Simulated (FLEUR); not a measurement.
# 3 ML Co on Ru(0001), 3 substrate layers: anisotropy by force theorems, part 2 of 2

Wanted: anisotropy for 3 ML Co on Ru(0001), 3 substrate layers, with the cost of each step.

FLEUR MaX-R8.1; PBE; all-electron FLAPW film, Dirac cores, scalar-relativistic bands.

So far. Step 2 (Reference state): After 90 cycles the largest moment stands at 1.88 μB.

## Step 5: Spin–orbit coupling, moments along z

Level of this step: PBE; all-electron FLAPW film, Dirac cores, scalar-relativistic bands with spin-orbit coupling (FLEUR).

Spin–orbit coupling ties the spins to the lattice and lets orbital moments form.

A new self-consistent run of the start ferro +++, with the moments along z. The k list default-1 (kpts.xml, not shown) is a Γ-centred 27×27×1 mesh.

Contents of inp.xml:

```
<?xml version="1.0" encoding="UTF-8" standalone="no"?>
<fleurInput fleurInputVersion="0.39">
   <comment>
      CoRu
   </comment>
   <calculationSetup>
      <cutoffs Kmax="3.66" Gmax="11.0" GmaxXC="11.0" numbands="213"/>
      <scfLoop itmax="150" minDistance="0.00002" maxIterBroyd="15" imix="Anderson" alpha="0.03" precondParam="0.0" spinf="2.0" sdNocoIR="T"/>
      <coreElectrons ctail="T" frcor="F" kcrel="0" coretail_lmax="0"/>
      <xcFunctional name="pbe" relativisticCorrections="F"/>
      <magnetism jspins="2"/>
      <soc l_soc="T" theta="0.0" phi="0.0" spav="F"/>
      <expertModes spex="0" secvar="F"/>
      <geometryOptimization l_f="F" forcealpha="1.0" forcemix="BFGS" epsdisp="0.00001" epsforce="0.00001"/>
      <ldaU l_linMix="F" mixParam="0.05" spinf="1.0"/>
   </calculationSetup>
   <cell>
      <bzIntegration valenceElectrons="93.0" mode="hist" fermiSmearingEnergy="0.00183747">
         <kPointListSelection listName="default-1"/>
         <xi:include xmlns:xi="http://www.w3.org/2001/XInclude" href="kpts.xml"> </xi:include>
      </bzIntegration>
      <xi:include xmlns:xi="http://www.w3.org/2001/XInclude" href="sym.xml"> </xi:include>
      <filmLattice scale="1.0" dVac="24.97" dTilda="27.47">
         <bravaisMatrixFilm>
            <row-1>    5.1132214524806576    -0.0000001170874307</row-1>
            <row-2>   -2.5566106248470737     4.4281797315674236</row-2>
         </bravaisMatrixFilm>
         <vacuumEnergyParameters vacuum="1" spinUp="-.25" spinDown="-.25"/>
         <vacuumEnergyParameters vacuum="2" spinUp="-.25" spinDown="-.25"/>
      </filmLattice>
   </cell>
   <atomSpecies>
      <species name="Ruthenium (Ru)" element="Ru" atomicNumber="44">
         <mtSphere radius="2.4" gridPoints="793" logIncrement="0.016"/>
         <atomicCutoffs lmax="10" lnonsphr="8"/>
         <electronConfig flipSpins="F">
            <coreConfig>(1s1/2) (2s1/2) (2p1/2) (2p3/2) (3s1/2) (3p1/2) (3p3/2) (4s1/2) (3d3/2) (3d5/2)</coreConfig>
            <valenceConfig>(4p1/2) (4p3/2) (5s1/2) (4d3/2) (4d5/2)</valenceConfig>
            <stateOccupation state="(5s1/2)" spinUp="0.500000" spinDown="0.500000"/>
            <stateOccupation state="(4d3/2)" spinUp="1.400000" spinDown="1.400000"/>
            <stateOccupation state="(4d5/2)" spinUp="2.100000" spinDown="2.100000"/>
         </electronConfig>
         <energyParameters s="5" p="5" d="4" f="4"/>
         <lo type="SCLO" l="1" n="4" eDeriv="0"/>
      </species>
      <species name="Cobalt (Co2.000" element="Co" atomicNumber="27">
         <mtSphere radius="2.24" gridPoints="741" logIncrement="0.016"/>
         <atomicCutoffs lmax="8" lnonsphr="6"/>
         <electronConfig flipSpins="F">
            <coreConfig>(1s1/2) (2s1/2) (2p1/2) (2p3/2)</coreConfig>
            <valenceConfig>(3s1/2) (3p1/2) (3p3/2) (4s1/2) (3d3/2) (3d5/2)</valenceConfig>
            <stateOccupation state="(3d3/2)" spinUp="1.5" spinDown="1.3"/>
            <stateOccupation state="(3d5/2)" spinUp="3.0" spinDown="1.2"/>
         </electronConfig>
         <energyParameters s="4" p="4" d="3" f="4"/>
         <lo type="SCLO" l="0" n="3" eDeriv="0"/>
         <lo type="SCLO" l="1" n="3" eDeriv="0"/>
      </species>
   </atomSpecies>
   <atomGroups>
      <atomGroup species="Ruthenium (Ru)">
         <filmPos label="                   1">.0000000000 .0000000000 -9.6834724642</filmPos>
         <force calculate="T" relaxXYZ="TTT"/>
      </atomGroup>
      <atomGroup species="Ruthenium (Ru)">
         <filmPos label="                   2">-1.000/3.000 1.000/3.000 -5.6379353008</filmPos>
         <force calculate="T" relaxXYZ="TTT"/>
      </atomGroup>
      <atomGroup species="Ruthenium (Ru)">
         <filmPos label="                   3">.0000000000 .0000000000 -1.5923981375</filmPos>
         <force calculate="T" relaxXYZ="TTT"/>
      </atomGroup>
      <atomGroup species="Cobalt (Co2.000">
         <filmPos label="                   4">-1.000/3.000 1.000/3.000 2.3066884361</filmPos>
         <force calculate="T" relaxXYZ="TTT"/>
      </atomGroup>
      <atomGroup species="Cobalt (Co2.000">
         <filmPos label="                   5">.0000000000 .0000000000 5.9950804502</filmPos>
         <force calculate="T" relaxXYZ="TTT"/>
      </atomGroup>
      <atomGroup species="Cobalt (Co2.000">
         <filmPos label="                   6">-1.000/3.000 1.000/3.000 9.6834724642</filmPos>
         <force calculate="T" relaxXYZ="TTT"/>
      </atomGroup>
   </atomGroups>
   <output dos="F" band="F" slice="F">
      <bandDOS minEnergy="-.5*Htr" maxEnergy="0.5*Htr" sigma="0.015" storeEVData="T"/>
      <plotting iplot="0" polar="F">
         <plot TwoD="T" vec1="  1.0  0.0  0.0" vec2="  0.0  1.0  0.0" vec3="  0.0  0.0  1.0" zero="  0.0  0.0 -0.5" file="plot"/>
      </plotting>
      <moessbauerParams electricFieldGradient="F" isomerShift="F" coreHyperfine="F" valenceHyperfine="F"/>
   </output>
</fleurInput>
```

Contents of crystal.txt:

```
CoRu
&input film=T cartesian=F /
2.70580026699  -0.00000006196  0.00000000000
-1.35290007984  2.34329179976  0.00000000000
0.00000000000  0.00000000000  1.00000000000
1.8897261246
1.0 1.0 1.0

6
44 0.00000000000  0.00000000000  -9.68347246424
44 0.66666666667  0.33333333333  -5.63793530085
44 0.00000000000  0.00000000000  -1.59239813747
27 0.66666666667  0.33333333333  2.30668843608 : 2.000
27 0.00000000000  0.00000000000  5.99508045016 : 2.000
27 0.66666666667  0.33333333333  9.68347246424 : 2.000

&soc 0.0000000 0.0000000 /
&kpt div1=27 div2=27 div3=1 gamma=T /
```

Started as:

```bash
$ OMP_NUM_THREADS=1 inpgen -f crystal.txt > inpgen.log  # inp.xml is then edited as shown
$ OMP_NUM_THREADS=1 mpirun -n 4 fleur_MPI > fleur.log
```

Output:

```text
[banner, memory and clock lines left out]
Welcome to FLEUR        (www.flapw.de)
      MaX-Release 8.1          (www.max-centre.eu)

 ========== k-point set info ==========
 Selected k-point list: default-1
 k-point list type: mesh
 0 x 0 x 0
 Number of k points: 248

 [... set-up left out ...]
 Iteration:     1   Distance:      41.82438968 me/bohr^3
 Iteration:     2   Distance:      97.15378270 me/bohr^3
 Iteration:     3   Distance:      67.34509308 me/bohr^3
 Iteration:     4   Distance:      52.52390670 me/bohr^3
 Iteration:     5   Distance:      62.01054685 me/bohr^3
 Iteration:     6   Distance:      62.91154509 me/bohr^3
 Iteration:     7   Distance:      58.51367336 me/bohr^3
 Iteration:     8   Distance:      56.90202457 me/bohr^3
[... lines left out ...]
[... 20 iterations left out ...]
[... lines left out ...]
 Iteration:    35   Distance:      14.88575113 me/bohr^3
 Iteration:    36   Distance:      12.24260522 me/bohr^3
 Iteration:    37   Distance:       7.65296565 me/bohr^3
 Iteration:    38   Distance:       7.90931390 me/bohr^3
 Iteration:    39   Distance:       3.65045371 me/bohr^3
 Iteration:    40   Distance:       3.36270087 me/bohr^3

--- out.xml (last complete iteration) ---
<iteration numberForCurrentRun="   40" overallNumber="   40">
         [... left out ...]
         <bandgap value="0.0000000027" units="eV"/>
         <sumValenceSingleParticleEnergies value="-108.0763333263" units="Htr"/>
         <FermiEnergy value="-0.1661329607" units="Htr"/>
         [... left out ...]
         <magneticMomentsInMTSpheres units="muBohr">
            <globalMagMoment atomType="1" vec="0.00000   0.00000  -0.02305"/>
            <globalMagMoment atomType="2" vec="0.00000   0.00000  -0.07463"/>
            <globalMagMoment atomType="3" vec="0.00000   0.00000   0.01812"/>
            <globalMagMoment atomType="4" vec="0.00000   0.00000   1.55736"/>
            <globalMagMoment atomType="5" vec="0.00000   0.00000   1.87622"/>
            <globalMagMoment atomType="6" vec="0.00000   0.00000   2.01737"/>
         </magneticMomentsInMTSpheres>
         <orbitalMomentsInMTSpheres units="muBohr">
            <globalMagMoment atomType="1" vec="0.00000   0.00000   0.00191"/>
            <globalMagMoment atomType="2" vec="0.00000   0.00000  -0.00137"/>
            <globalMagMoment atomType="3" vec="0.00000   0.00000  -0.00049"/>
            <globalMagMoment atomType="4" vec="0.00000   0.00000   0.09254"/>
            <globalMagMoment atomType="5" vec="0.00000   0.00000   0.10944"/>
            <globalMagMoment atomType="6" vec="0.00000   0.00000   0.15400"/>
         </orbitalMomentsInMTSpheres>
         [... left out ...]
         <totalEnergy value="   -17775.9265159330" units="Htr">
            <sumOfEigenvalues value="   -10625.6762192751">
               <coreElectrons value="-10517.5998859489"/>
               <valenceElectrons value="-108.0763333263"/>
            </sumOfEigenvalues>
         [... left out ...]
            <freeEnergy value="-17775.9286201067"/>
            <extrapolationTo0K value="-17775.9275680199"/>
         </totalEnergy>
         <densityConvergence units="me/bohr^3">
            <chargeDensity spin="1" distance="0.9804470579"/>
            <chargeDensity spin="2" distance="2.8029482529"/>
            <overallChargeDensity distance="3.3627008653"/>
            <spinDensity distance="2.5155185497"/>
         </densityConvergence>
      </iteration>
```

The job ended after 72 min (4 MPI ranks of Arm Neoverse V2, shared host; peak memory 2.5 GiB).

The run was cut off at its time limit.

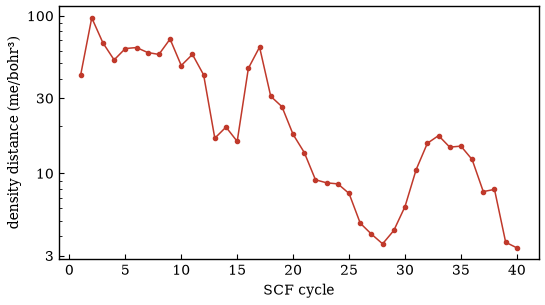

Distance of input and output densities by cycle.

After 40 cycles the density distance stands at 3.4 me/bohr³, above the threshold of 2e-05.

## Step 6: Results

| Quantity | Value |
| --- | --- |
| reference state | ferromagnetic, with opposed induced moments |
| largest sphere moment | 1.88 μB |
| easy direction of those tried | z |
| energy along x less z, force theorem | 0.285 meV a primitive cell |

By the force theorem the moments prefer z; shape anisotropy is not in it, and in a film it favours the plane. The difference for the second direction goes from 0.10 meV (mesh 17×17×1, 189 states, 19 min of CPU time) to 0.29 meV (mesh 27×27×1, 189 states, 46 min), so it is not converged. The self-consistent run with spin–orbit coupling gave no result. The state was typed, and no other order was converged beside it, so it need not be the ground state. A substrate of 3 unrelaxed layers is a model; thickness and relaxation can move these numbers.

[Logs and program files are shortened in this print: banners, set-up blocks, solver, clock and traceback lines can be left out without a mark of their own.]

[Logs are printed without paths, hosts, clocks, repeated set-up lines and the standing remarks that a program may print on its own settings, such as how far it seeks lower states.]

[Hosts, paths, dates, database ids (printed as entryN), source tags and the programs' standing remarks are cut or masked in the printed files.]

[Where a cell is said to come from a database of computed structures, the database is the Materials Project.]
